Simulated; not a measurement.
Run report: Si₂H₈, molecular dynamics (part 1 of 4)

System: Si₂H₈.
Method: RHF/def2-SVP.

It belongs to a series of runs on one base structure; here: dynamics from the highest image of the converged band.

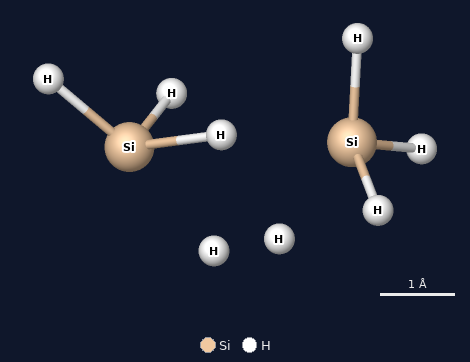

The structure as given in the input (ball-and-stick view, seen at a tilt).

Results in brief:

- outcome: finished
- mean temperature over the second half: 2970 K
- trajectory: 200 steps, 100 fs
- ensemble: nve
- temperature in the input: 300.0 K
- time step: 0.5 fs
- potential energy (last step): −15844.4684 eV
- mean-field energy (last step): −15844.4684 eV
- largest force (length of the vector) (last step): 2.783 eV/Å
- hardware: 1 thread of Intel Xeon (Sapphire Rapids), 192 GiB of memory available, shared host
- wall time: 2.4 min
- peak memory: 0.17 GiB

So short a trajectory is not equilibrated.

Input file:
```yaml
crystal:
  periodic: [false, false, false]
  atoms:
    - { symbol: Si, position_ang: [-0.246682, 0.210631, -0.338421] }
    - { symbol: H, position_ang: [-0.184395, -0.013276, 1.544729] }
    - { symbol: H, position_ang: [0.791514, -0.844466, -0.344038] }
    - { symbol: H, position_ang: [0.328349, 1.569703, -0.301253] }
    - { symbol: H, position_ang: [-1.017335, 0.012665, -1.587527] }
    - { symbol: Si, position_ang: [-2.580266, -0.114727, 1.645936] }
    - { symbol: H, position_ang: [-2.272317, -1.533599, 1.269791] }
    - { symbol: H, position_ang: [-4.06237, -0.015693, 1.401637] }
    - { symbol: H, position_ang: [-1.823277, 0.603774, 0.439468] }
    - { symbol: H, position_ang: [-0.830123, 0.124989, 2.157076] }
basis:
  gaussian: { orbitals: def2-SVP }
hamiltonian:
  xc: hf
md:
  timestep: 0.5
  n_steps: 200
  ensemble: nve
  temperature: 300.0
  initial_velocities: maxwell_boltzmann
  seed: 2511
```

Run as:
```bash
dft run input.yaml --threads 1 --pin off --max-ram 2048MiB --backend cpu --events-out ev --progress --plain --runs-dir out
```

The program's output:
```
Engine: dft, x86_64-unknown-linux-gnu
Functional definition: HF
  exchange = exact_x
  correlation = 0
790 factors; integrals over basis functions are off by at most 6.0e-4 eV
mean field evaluation 1: about -15839.5988 eV, gradient 1.4e1 eV
mean field evaluation 2: about -15839.5992 eV, gradient 1.4e1 eV
mean field evaluation 4: about -15840.6968 eV, gradient 9.8e-1 eV
mean field evaluation 8: about -15840.7062 eV, gradient 6.1e-2 eV
mean field -15840.70629541 eV, -582.1352191399 hartree, gradient 2.5e-5 eV, S^2 0.000000; 0 other end points of the search recorded, 0 dependent functions left out
the calculation of the forces begins
reference -15840.70629541 eV, -582.1352191399 hartree; 18, 18 occupied and 58, 58 virtual orbitals, 790 factors
md step     0: t =     0.00 fs  T =   300.0 K  F+E_penalty+E_count = -15840.70629541 eV  E_kin = 0.310224 eV  conserved = -15840.39607141 eV  (27 SCF iters)
these checks for a lower state are left out or cut short: starts, cluster_reference, orbital_swaps, neighbouring_geometries, increment
790 factors; integrals over basis functions are off by at most 6.0e-4 eV
mean field evaluation 16: about -15840.7030 eV, gradient 2.6e-5 eV
mean field -15840.70300715 eV, -582.1350982985 hartree, gradient 2.6e-5 eV, S^2 0.000000; 0 other end points of the search recorded, 0 dependent functions left out
the calculation of the forces begins
reference -15840.70300715 eV, -582.1350982985 hartree; 18, 18 occupied and 58, 58 virtual orbitals, 790 factors
md step     1: t =     0.50 fs  T =   296.9 K  F+E_penalty+E_count = -15840.70300715 eV  E_kin = 0.306973 eV  conserved = -15840.39603371 eV  (22 SCF iters)
[... from here on the SCF iterations and repeated set-up lines of each step are left out, up to the last step ...]
md step     2: t =     1.00 fs  T =   287.6 K  F+E_penalty+E_count = -15840.69329328 eV  E_kin = 0.297377 eV  conserved = -15840.39591626 eV  (22 SCF iters)
md step     3: t =     1.50 fs  T =   274.0 K  F+E_penalty+E_count = -15840.67903080 eV  E_kin = 0.283301 eV  conserved = -15840.39572933 eV  (22 SCF iters)
md step     4: t =     2.00 fs  T =   258.9 K  F+E_penalty+E_count = -15840.66317898 eV  E_kin = 0.267679 eV  conserved = -15840.39549998 eV  (22 SCF iters)
md step     5: t =     2.50 fs  T =   245.7 K  F+E_penalty+E_count = -15840.64934288 eV  E_kin = 0.254075 eV  conserved = -15840.39526830 eV  (22 SCF iters)
md step     6: t =     3.00 fs  T =   238.0 K  F+E_penalty+E_count = -15840.64115386 eV  E_kin = 0.246080 eV  conserved = -15840.39507383 eV  (21 SCF iters)
md step     7: t =     3.50 fs  T =   238.6 K  F+E_penalty+E_count = -15840.64166534 eV  E_kin = 0.246726 eV  conserved = -15840.39493982 eV  (21 SCF iters)
md step     8: t =     4.00 fs  T =   249.6 K  F+E_penalty+E_count = -15840.65300599 eV  E_kin = 0.258145 eV  conserved = -15840.39486087 eV  (22 SCF iters)
md step     9: t =     4.50 fs  T =   272.4 K  F+E_penalty+E_count = -15840.67647522 eV  E_kin = 0.281674 eV  conserved = -15840.39480126 eV  (21 SCF iters)
md step    10: t =     5.00 fs  T =   307.9 K  F+E_penalty+E_count = -15840.71310664 eV  E_kin = 0.318401 eV  conserved = -15840.39470600 eV  (21 SCF iters)
md step    11: t =     5.50 fs  T =   357.8 K  F+E_penalty+E_count = -15840.76454108 eV  E_kin = 0.370020 eV  conserved = -15840.39452059 eV  (21 SCF iters)
md step    12: t =     6.00 fs  T =   425.2 K  F+E_penalty+E_count = -15840.83391787 eV  E_kin = 0.439704 eV  conserved = -15840.39421360 eV  (22 SCF iters)
md step    13: t =     6.50 fs  T =   515.1 K  F+E_penalty+E_count = -15840.92643964 eV  E_kin = 0.532638 eV  conserved = -15840.39380191 eV  (22 SCF iters)
md step    14: t =     7.00 fs  T =   634.3 K  F+E_penalty+E_count = -15841.04924680 eV  E_kin = 0.655875 eV  conserved = -15840.39337202 eV  (22 SCF iters)
md step    15: t =     7.50 fs  T =   790.2 K  F+E_penalty+E_count = -15841.21026882 eV  E_kin = 0.817178 eV  conserved = -15840.39309054 eV  (20 SCF iters)
md step    16: t =     8.00 fs  T =   989.0 K  F+E_penalty+E_count = -15841.41587519 eV  E_kin = 1.022688 eV  conserved = -15840.39318688 eV  (20 SCF iters)
md step    17: t =     8.50 fs  T =  1231.7 K  F+E_penalty+E_count = -15841.66756228 eV  E_kin = 1.273679 eV  conserved = -15840.39388330 eV  (21 SCF iters)
md step    18: t =     9.00 fs  T =  1511.8 K  F+E_penalty+E_count = -15841.95859397 eV  E_kin = 1.563293 eV  conserved = -15840.39530105 eV  (19 SCF iters)
md step    19: t =     9.50 fs  T =  1812.8 K  F+E_penalty+E_count = -15842.27199299 eV  E_kin = 1.874615 eV  conserved = -15840.39737789 eV  (19 SCF iters)
md step    20: t =    10.00 fs  T =  2109.5 K  F+E_penalty+E_count = -15842.58121170 eV  E_kin = 2.181380 eV  conserved = -15840.39983150 eV  (19 SCF iters)
md step    21: t =    10.50 fs  T =  2371.3 K  F+E_penalty+E_count = -15842.85424253 eV  E_kin = 2.452088 eV  conserved = -15840.40215413 eV  (19 SCF iters)
md step    22: t =    11.00 fs  T =  2570.2 K  F+E_penalty+E_count = -15843.06138101 eV  E_kin = 2.657751 eV  conserved = -15840.40363003 eV  (19 SCF iters)
md step    23: t =    11.50 fs  T =  2691.1 K  F+E_penalty+E_count = -15843.18624898 eV  E_kin = 2.782800 eV  conserved = -15840.40344898 eV  (19 SCF iters)
md step    24: t =    12.00 fs  T =  2743.2 K  F+E_penalty+E_count = -15843.23783134 eV  E_kin = 2.836709 eV  conserved = -15840.40112239 eV  (19 SCF iters)
md step    25: t =    12.50 fs  T =  2765.3 K  F+E_penalty+E_count = -15843.25677162 eV  E_kin = 2.859512 eV  conserved = -15840.39725958 eV  (24 SCF iters)
md step    26: t =    13.00 fs  T =  2814.8 K  F+E_penalty+E_count = -15843.30478858 eV  E_kin = 2.910767 eV  conserved = -15840.39402113 eV  (17 SCF iters)
md step    27: t =    13.50 fs  T =  2938.1 K  F+E_penalty+E_count = -15843.43219386 eV  E_kin = 3.038217 eV  conserved = -15840.39397670 eV  (17 SCF iters)
md step    28: t =    14.00 fs  T =  3136.5 K  F+E_penalty+E_count = -15843.64104745 eV  E_kin = 3.243378 eV  conserved = -15840.39766946 eV  (18 SCF iters)
md step    29: t =    14.50 fs  T =  3360.0 K  F+E_penalty+E_count = -15843.87738625 eV  E_kin = 3.474547 eV  conserved = -15840.40283879 eV  (18 SCF iters)
md step    30: t =    15.00 fs  T =  3535.8 K  F+E_penalty+E_count = -15844.06285230 eV  E_kin = 3.656283 eV  conserved = -15840.40656947 eV  (18 SCF iters)
md step    31: t =    15.50 fs  T =  3606.6 K  F+E_penalty+E_count = -15844.13700684 eV  E_kin = 3.729464 eV  conserved = -15840.40754299 eV  (18 SCF iters)
md step    32: t =    16.00 fs  T =  3551.3 K  F+E_penalty+E_count = -15844.07857105 eV  E_kin = 3.672362 eV  conserved = -15840.40620879 eV  (19 SCF iters)
md step    33: t =    16.50 fs  T =  3382.2 K  F+E_penalty+E_count = -15843.90120065 eV  E_kin = 3.497493 eV  conserved = -15840.40370786 eV  (18 SCF iters)
md step    34: t =    17.00 fs  T =  3130.1 K  F+E_penalty+E_count = -15843.63782631 eV  E_kin = 3.236812 eV  conserved = -15840.40101418 eV  (19 SCF iters)
md step    35: t =    17.50 fs  T =  2831.1 K  F+E_penalty+E_count = -15843.32622461 eV  E_kin = 2.927554 eV  conserved = -15840.39867053 eV  (18 SCF iters)
md step    36: t =    18.00 fs  T =  2517.7 K  F+E_penalty+E_count = -15843.00038278 eV  E_kin = 2.603510 eV  conserved = -15840.39687251 eV  (19 SCF iters)
md step    37: t =    18.50 fs  T =  2215.8 K  F+E_penalty+E_count = -15842.68697057 eV  E_kin = 2.291353 eV  conserved = -15840.39561795 eV  (19 SCF iters)
md step    38: t =    19.00 fs  T =  1943.9 K  F+E_penalty+E_count = -15842.40491794 eV  E_kin = 2.010104 eV  conserved = -15840.39481433 eV  (19 SCF iters)
md step    39: t =    19.50 fs  T =  1713.8 K  F+E_penalty+E_count = -15842.16651523 eV  E_kin = 1.772174 eV  conserved = -15840.39434098 eV  (19 SCF iters)
md step    40: t =    20.00 fs  T =  1532.8 K  F+E_penalty+E_count = -15841.97907099 eV  E_kin = 1.584989 eV  conserved = -15840.39408221 eV  (19 SCF iters)
md step    41: t =    20.50 fs  T =  1404.7 K  F+E_penalty+E_count = -15841.84656794 eV  E_kin = 1.452618 eV  conserved = -15840.39395044 eV  (19 SCF iters)
md step    42: t =    21.00 fs  T =  1331.7 K  F+E_penalty+E_count = -15841.77096919 eV  E_kin = 1.377076 eV  conserved = -15840.39389357 eV  (19 SCF iters)
md step    43: t =    21.50 fs  T =  1314.3 K  F+E_penalty+E_count = -15841.75300753 eV  E_kin = 1.359108 eV  conserved = -15840.39389970 eV  (19 SCF iters)
md step    44: t =    22.00 fs  T =  1352.3 K  F+E_penalty+E_count = -15841.79239164 eV  E_kin = 1.398396 eV  conserved = -15840.39399544 eV  (20 SCF iters)
md step    45: t =    22.50 fs  T =  1444.0 K  F+E_penalty+E_count = -15841.88744359 eV  E_kin = 1.493198 eV  conserved = -15840.39424607 eV  (19 SCF iters)
md step    46: t =    23.00 fs  T =  1585.4 K  F+E_penalty+E_count = -15842.03419686 eV  E_kin = 1.639449 eV  conserved = -15840.39474789 eV  (19 SCF iters)
md step    47: t =    23.50 fs  T =  1769.1 K  F+E_penalty+E_count = -15842.22503923 eV  E_kin = 1.829417 eV  conserved = -15840.39562176 eV  (19 SCF iters)
md step    48: t =    24.00 fs  T =  1982.5 K  F+E_penalty+E_count = -15842.44707208 eV  E_kin = 2.050087 eV  conserved = -15840.39698494 eV  (19 SCF iters)
md step    49: t =    24.50 fs  T =  2206.6 K  F+E_penalty+E_count = -15842.68066060 eV  E_kin = 2.281776 eV  conserved = -15840.39888416 eV  (19 SCF iters)
md step    50: t =    25.00 fs  T =  2415.7 K  F+E_penalty+E_count = -15842.89921639 eV  E_kin = 2.498048 eV  conserved = -15840.40116863 eV  (19 SCF iters)
md step    51: t =    25.50 fs  T =  2580.8 K  F+E_penalty+E_count = -15843.07207493 eV  E_kin = 2.668764 eV  conserved = -15840.40331060 eV  (22 SCF iters)
md step    52: t =    26.00 fs  T =  2677.3 K  F+E_penalty+E_count = -15843.17286469 eV  E_kin = 2.768561 eV  conserved = -15840.40430354 eV  (19 SCF iters)
md step    53: t =    26.50 fs  T =  2699.4 K  F+E_penalty+E_count = -15843.19430082 eV  E_kin = 2.791374 eV  conserved = -15840.40292695 eV  (19 SCF iters)
md step    54: t =    27.00 fs  T =  2674.8 K  F+E_penalty+E_count = -15843.16466730 eV  E_kin = 2.765967 eV  conserved = -15840.39869994 eV  (19 SCF iters)
md step    55: t =    27.50 fs  T =  2668.1 K  F+E_penalty+E_count = -15843.15210741 eV  E_kin = 2.758979 eV  conserved = -15840.39312814 eV  (19 SCF iters)
md step    56: t =    28.00 fs  T =  2756.8 K  F+E_penalty+E_count = -15843.24044791 eV  E_kin = 2.850758 eV  conserved = -15840.38969008 eV  (18 SCF iters)
md step    57: t =    28.50 fs  T =  2986.2 K  F+E_penalty+E_count = -15843.47927332 eV  E_kin = 3.087941 eV  conserved = -15840.39133239 eV  (17 SCF iters)
md step    58: t =    29.00 fs  T =  3332.5 K  F+E_penalty+E_count = -15843.84358740 eV  E_kin = 3.446061 eV  conserved = -15840.39752633 eV  (17 SCF iters)
md step    59: t =    29.50 fs  T =  3710.7 K  F+E_penalty+E_count = -15844.24180170 eV  E_kin = 3.837175 eV  conserved = -15840.40462716 eV  (18 SCF iters)
md step    60: t =    30.00 fs  T =  4020.6 K  F+E_penalty+E_count = -15844.56673400 eV  E_kin = 4.157584 eV  conserved = -15840.40914999 eV  (18 SCF iters)
md step    61: t =    30.50 fs  T =  4192.9 K  F+E_penalty+E_count = -15844.74580766 eV  E_kin = 4.335800 eV  conserved = -15840.41000719 eV  (18 SCF iters)
md step    62: t =    31.00 fs  T =  4207.4 K  F+E_penalty+E_count = -15844.75887229 eV  E_kin = 4.350741 eV  conserved = -15840.40813139 eV  (18 SCF iters)
md step    63: t =    31.50 fs  T =  4082.7 K  F+E_penalty+E_count = -15844.62689113 eV  E_kin = 4.221848 eV  conserved = -15840.40504323 eV  (18 SCF iters)
md step    64: t =    32.00 fs  T =  3857.4 K  F+E_penalty+E_count = -15844.39076001 eV  E_kin = 3.988859 eV  conserved = -15840.40190126 eV  (24 SCF iters)
md step    65: t =    32.50 fs  T =  3573.1 K  F+E_penalty+E_count = -15844.09422046 eV  E_kin = 3.694922 eV  conserved = -15840.39929797 eV  (25 SCF iters)
md step    66: t =    33.00 fs  T =  3266.0 K  F+E_penalty+E_count = -15843.77462887 eV  E_kin = 3.377257 eV  conserved = -15840.39737210 eV  (25 SCF iters)
md step    67: t =    33.50 fs  T =  2963.0 K  F+E_penalty+E_count = -15843.46001328 eV  E_kin = 3.063935 eV  conserved = -15840.39607800 eV  (24 SCF iters)
md step    68: t =    34.00 fs  T =  2682.7 K  F+E_penalty+E_count = -15843.16942021 eV  E_kin = 2.774141 eV  conserved = -15840.39527877 eV  (24 SCF iters)
md step    69: t =    34.50 fs  T =  2436.8 K  F+E_penalty+E_count = -15842.91469511 eV  E_kin = 2.519867 eV  conserved = -15840.39482815 eV  (18 SCF iters)
md step    70: t =    35.00 fs  T =  2231.9 K  F+E_penalty+E_count = -15842.70252648 eV  E_kin = 2.307924 eV  conserved = -15840.39460222 eV  (18 SCF iters)
md step    71: t =    35.50 fs  T =  2071.2 K  F+E_penalty+E_count = -15842.53624625 eV  E_kin = 2.141740 eV  conserved = -15840.39450622 eV  (18 SCF iters)
md step    72: t =    36.00 fs  T =  1956.1 K  F+E_penalty+E_count = -15842.41721298 eV  E_kin = 2.022733 eV  conserved = -15840.39448045 eV  (19 SCF iters)
md step    73: t =    36.50 fs  T =  1886.9 K  F+E_penalty+E_count = -15842.34572954 eV  E_kin = 1.951238 eV  conserved = -15840.39449145 eV  (19 SCF iters)
md step    74: t =    37.00 fs  T =  1863.5 K  F+E_penalty+E_count = -15842.32154333 eV  E_kin = 1.927008 eV  conserved = -15840.39453539 eV  (22 SCF iters)
md step    75: t =    37.50 fs  T =  1885.0 K  F+E_penalty+E_count = -15842.34392416 eV  E_kin = 1.949289 eV  conserved = -15840.39463552 eV  (18 SCF iters)
md step    76: t =    38.00 fs  T =  1950.0 K  F+E_penalty+E_count = -15842.41131199 eV  E_kin = 2.016462 eV  conserved = -15840.39484956 eV  (18 SCF iters)
md step    77: t =    38.50 fs  T =  2055.2 K  F+E_penalty+E_count = -15842.52047271 eV  E_kin = 2.125199 eV  conserved = -15840.39527345 eV  (18 SCF iters)
md step    78: t =    39.00 fs  T =  2194.3 K  F+E_penalty+E_count = -15842.66513328 eV  E_kin = 2.269095 eV  conserved = -15840.39603857 eV  (18 SCF iters)
md step    79: t =    39.50 fs  T =  2356.6 K  F+E_penalty+E_count = -15842.83417085 eV  E_kin = 2.436879 eV  conserved = -15840.39729159 eV  (19 SCF iters)
md step    80: t =    40.00 fs  T =  2524.5 K  F+E_penalty+E_count = -15843.00969804 eV  E_kin = 2.610548 eV  conserved = -15840.39914973 eV  (19 SCF iters)
md step    81: t =    40.50 fs  T =  2673.2 K  F+E_penalty+E_count = -15843.16584203 eV  E_kin = 2.764259 eV  conserved = -15840.40158326 eV  (18 SCF iters)
md step    82: t =    41.00 fs  T =  2771.2 K  F+E_penalty+E_count = -15843.26988119 eV  E_kin = 2.865592 eV  conserved = -15840.40428966 eV  (18 SCF iters)
md step    83: t =    41.50 fs  T =  2786.6 K  F+E_penalty+E_count = -15843.28798514 eV  E_kin = 2.881523 eV  conserved = -15840.40646191 eV  (19 SCF iters)
md step    84: t =    42.00 fs  T =  2699.0 K  F+E_penalty+E_count = -15843.19785695 eV  E_kin = 2.790985 eV  conserved = -15840.40687211 eV  (19 SCF iters)
md step    85: t =    42.50 fs  T =  2516.6 K  F+E_penalty+E_count = -15843.00674315 eV  E_kin = 2.602346 eV  conserved = -15840.40439760 eV  (18 SCF iters)
md step    86: t =    43.00 fs  T =  2289.2 K  F+E_penalty+E_count = -15842.76628085 eV  E_kin = 2.367250 eV  conserved = -15840.39903068 eV  (18 SCF iters)
md step    87: t =    43.50 fs  T =  2105.4 K  F+E_penalty+E_count = -15842.56969658 eV  E_kin = 2.177146 eV  conserved = -15840.39255084 eV  (18 SCF iters)
md step    88: t =    44.00 fs  T =  2064.3 K  F+E_penalty+E_count = -15842.52264438 eV  E_kin = 2.134662 eV  conserved = -15840.38798284 eV  (18 SCF iters)
md step    89: t =    44.50 fs  T =  2232.3 K  F+E_penalty+E_count = -15842.69646764 eV  E_kin = 2.308332 eV  conserved = -15840.38813559 eV  (17 SCF iters)
md step    90: t =    45.00 fs  T =  2604.1 K  F+E_penalty+E_count = -15843.08661545 eV  E_kin = 2.692804 eV  conserved = -15840.39381189 eV  (18 SCF iters)
md step    91: t =    45.50 fs  T =  3095.4 K  F+E_penalty+E_count = -15843.60332574 eV  E_kin = 3.200889 eV  conserved = -15840.40243687 eV  (17 SCF iters)
md step    92: t =    46.00 fs  T =  3579.4 K  F+E_penalty+E_count = -15844.11095415 eV  E_kin = 3.701406 eV  conserved = -15840.40954768 eV  (18 SCF iters)
md step    93: t =    46.50 fs  T =  3946.0 K  F+E_penalty+E_count = -15844.49290114 eV  E_kin = 4.080523 eV  conserved = -15840.41237826 eV  (17 SCF iters)
md step    94: t =    47.00 fs  T =  4141.2 K  F+E_penalty+E_count = -15844.69349837 eV  E_kin = 4.282284 eV  conserved = -15840.41121482 eV  (17 SCF iters)
md step    95: t =    47.50 fs  T =  4167.0 K  F+E_penalty+E_count = -15844.71698352 eV  E_kin = 4.309048 eV  conserved = -15840.40793550 eV  (17 SCF iters)
md step    96: t =    48.00 fs  T =  4059.5 K  F+E_penalty+E_count = -15844.60209956 eV  E_kin = 4.197831 eV  conserved = -15840.40426884 eV  (17 SCF iters)
md step    97: t =    48.50 fs  T =  3864.1 K  F+E_penalty+E_count = -15844.39688970 eV  E_kin = 3.995754 eV  conserved = -15840.40113615 eV  (17 SCF iters)
md step    98: t =    49.00 fs  T =  3622.0 K  F+E_penalty+E_count = -15844.14419896 eV  E_kin = 3.745401 eV  conserved = -15840.39879802 eV  (17 SCF iters)
md step    99: t =    49.50 fs  T =  3364.9 K  F+E_penalty+E_count = -15843.87675103 eV  E_kin = 3.479563 eV  conserved = -15840.39718762 eV  (23 SCF iters)
md step   100: t =    50.00 fs  T =  3115.1 K  F+E_penalty+E_count = -15843.61736986 eV  E_kin = 3.221233 eV  conserved = -15840.39613673 eV  (17 SCF iters)
md step   101: t =    50.50 fs  T =  2887.2 K  F+E_penalty+E_count = -15843.38102538 eV  E_kin = 2.985548 eV  conserved = -15840.39547724 eV  (17 SCF iters)
md step   102: t =    51.00 fs  T =  2690.3 K  F+E_penalty+E_count = -15843.17708637 eV  E_kin = 2.782012 eV  conserved = -15840.39507477 eV  (17 SCF iters)
md step   103: t =    51.50 fs  T =  2530.1 K  F+E_penalty+E_count = -15843.01120740 eV  E_kin = 2.616373 eV  conserved = -15840.39483452 eV  (17 SCF iters)
md step   104: t =    52.00 fs  T =  2409.9 K  F+E_penalty+E_count = -15842.88670679 eV  E_kin = 2.492011 eV  conserved = -15840.39469560 eV  (17 SCF iters)
```
